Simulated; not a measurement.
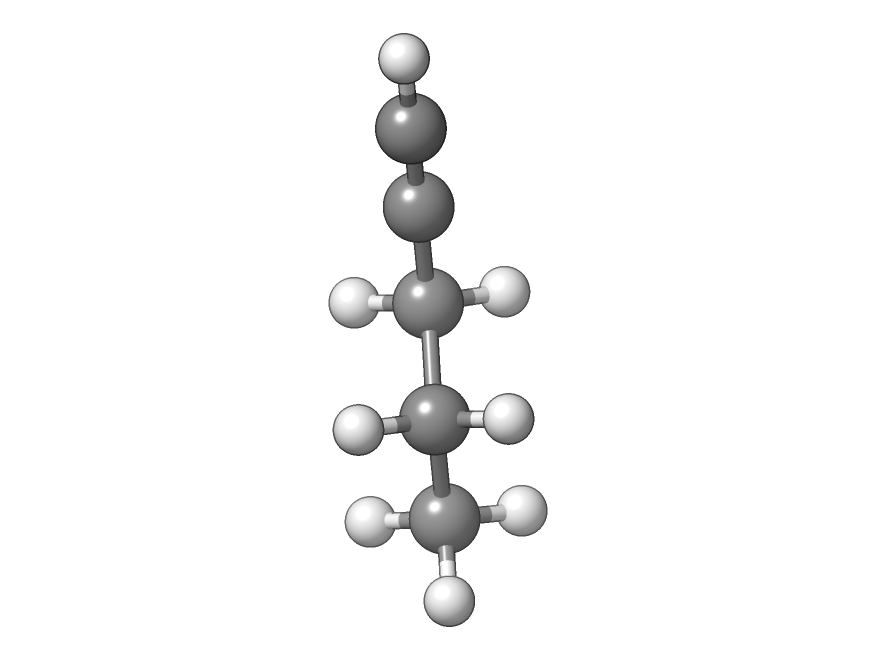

A ball-and-stick model of a molecule. Colours: carbon grey, hydrogen white.

Computed geometry: PBE0-D4/def2-TZVP optimisation.

Question: Which formula does it have?

Answer: C₅H₈, 13 atoms: 5 carbon and 8 hydrogen.

Question: How many bonds of each kind are drawn?

Answer: 8 C–H, 4 C–C.

Question: What is the point group of this geometry?

Answer: Cs.

Question: Does it have rings?

Answer: It has no ring.

Question: Name some functional groups or characteristic bonds that it holds.

Answer: Among them: alkyne.

More results for the same structure follow; atom numbers are the same in all pictures, views and colours differ.

### Geometry

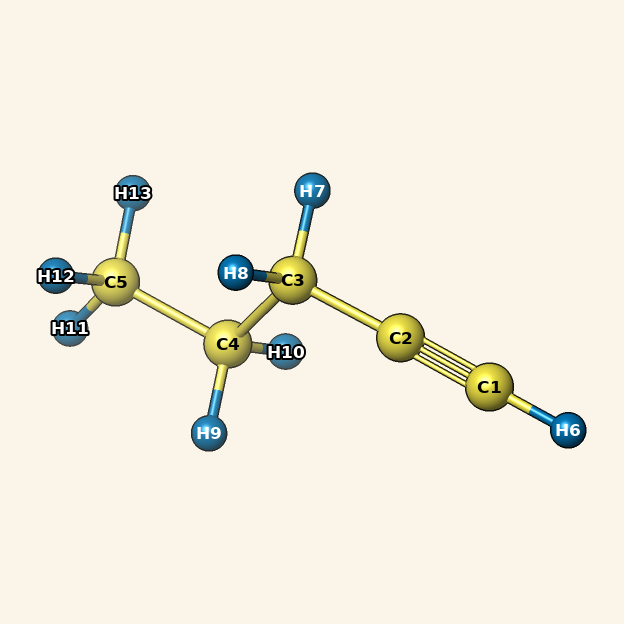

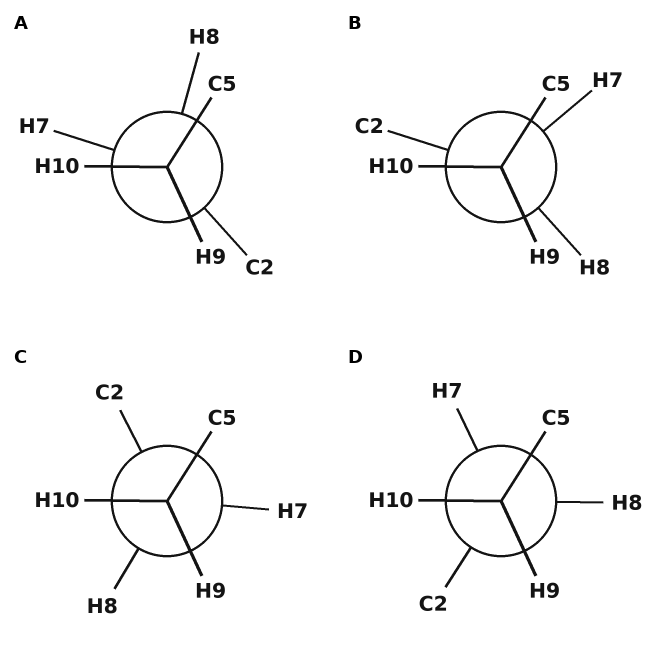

Distant atoms are faded towards the background colour. Bonds that would overlap in a projection are set slightly apart.

Question: Which Newman projection shows the view along C4–C3, with C4 in front?

Answer: D. The torsion angle C5–C4–C3–C2 is 180°, antiperiplanar (anti).

### Levels of theory compared

Program: an electronic-structure code.

Tabulate HOMO–LUMO gap (eV), dipole (D) at these levels: B3LYP-D4/def2-TZVPP; PBE-D4/def2-TZVPP; r2SCAN-D4/def2-TZVPP; ωB97M-V/def2-TZVPP.

| level | HOMO–LUMO gap (eV) | dipole (D) |
| --- | --- | --- |
| B3LYP-D4/def2-TZVPP | 8.10 | 0.89 |
| PBE-D4/def2-TZVPP | 6.51 | 0.93 |
| r2SCAN-D4/def2-TZVPP | 7.15 | 0.95 |
| ωB97M-V/def2-TZVPP | 12.44 | 0.86 |

### Vibrations

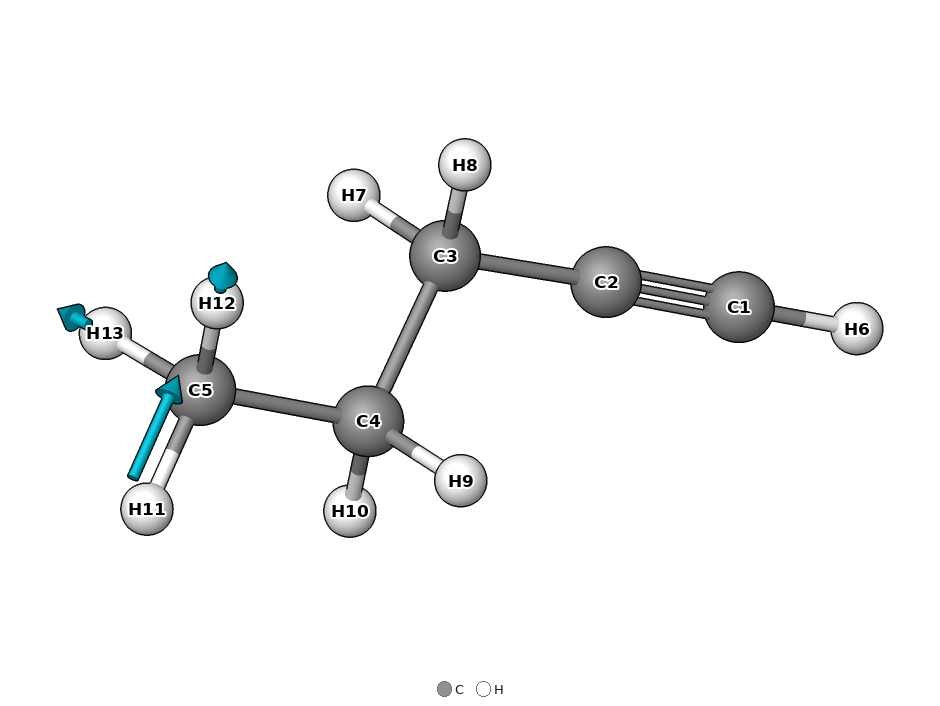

The arrows show one normal mode. Harmonic vibrations computed with RKS PBE0-D4/def2-TZVP at a stationary point of the same level.

Question: Describe the motion.

Answer: Mostly C–H stretching.

Question: At what wavenumber does it lie?

Answer: 3126 cm⁻¹; it is mode 32 of 33 counted from the lowest.

### Charges

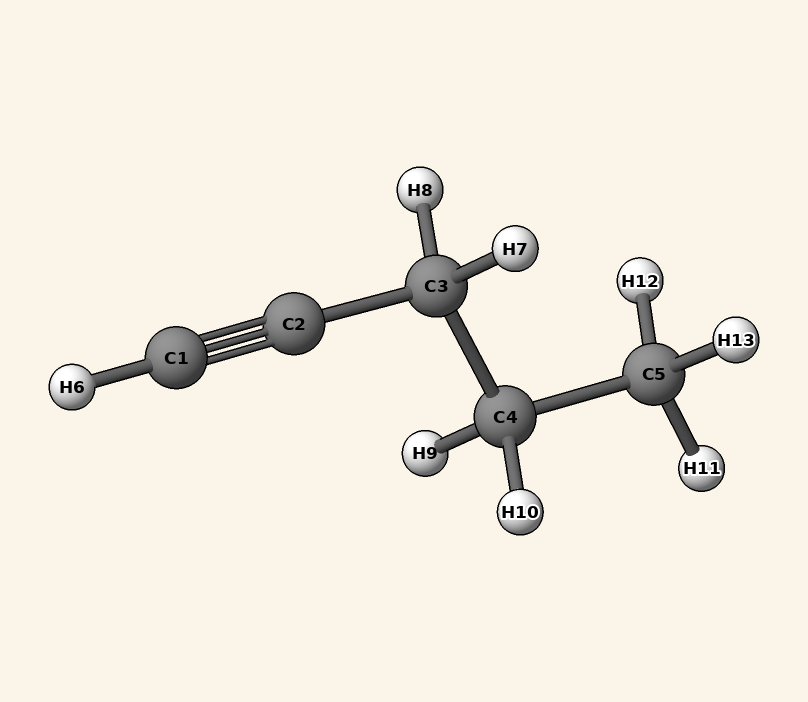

The questions are on Mulliken charges. Properties computed with RKS PBE0-D4/def2-TZVP.

Question: Which atom carries the highest charge (most positive or least negative)?

Answer: H6 (0.17 e).

Question: And the lowest?

Answer: C5 (−0.36 e).

Give the Mulliken charges atom by atom.

```
atom  value (e)
  C1      −0.12
  C2      −0.02
  C3      −0.34
  C4      −0.16
  C5      −0.36
  H6       0.17
  H7       0.13
  H8       0.13
  H9       0.11
 H10       0.11
 H11       0.13
 H12       0.12
 H13       0.12
```

Mulliken values depend strongly on the basis set and can even reverse the polarity of a bond.

Wall times with 13 atoms in the input: PBE-D4/def2-TZVPP single point, 2.6 s; B3LYP-D4/def2-TZVPP single point, 4.6 s; r2SCAN-D4/def2-TZVPP single point, 4.6 s; wB97M-V/def2-TZVPP single point, 11 s; PBE0-D4/def2-TZVP relaxation, 19 s; PBE0-D4/def2-TZVP vibrational analysis, 2.6 min. They ran on 4 threads of Arm Neoverse V1. Launch command: `dft run in.yaml --threads 4 --pin off --events-out ev --progress --plain --max-ram 10444MiB`. This isn't a like-for-like benchmark. The hosts were shared, and the program was a development build.
